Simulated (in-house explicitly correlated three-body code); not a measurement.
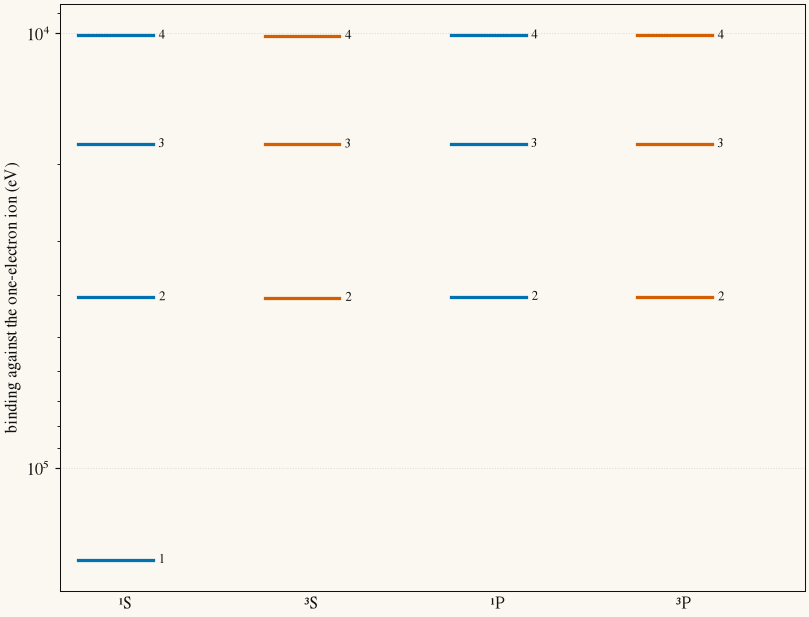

Two electrons around a point charge Z = 110 (Ds¹⁰⁸⁺). Computed variationally in 260 exponentially correlated functions with an in-house code, non-relativistic, converged to about 10⁻⁸ of the energy. The plot shows the bound S and P states that converged, by term and principal number n, on a logarithmic scale of binding.

Describe the level scheme.

The ground state is bound by 162.8 keV. The n = 2 states drawn run, from the deepest, 2 ³S (40.60 keV), 2 ³P (40.48 keV), 2 ¹S (40.47 keV), 2 ¹P (40.38 keV). Exchange puts 2 ³S below 2 ¹S by 129.6 eV and 2 ³P below 2 ¹P by 99.9 eV. Quantum defects n − (Z − 1)/√(2 E(binding)): 2 ³S 0.005, 2 ³P 0.002, 2 ¹S 0.001, 2 ¹P −0.001.

Timing: the calculation behind this took 34 s of wall time on one thread of Arm Neoverse V2. The host was shared, so the time is rough.
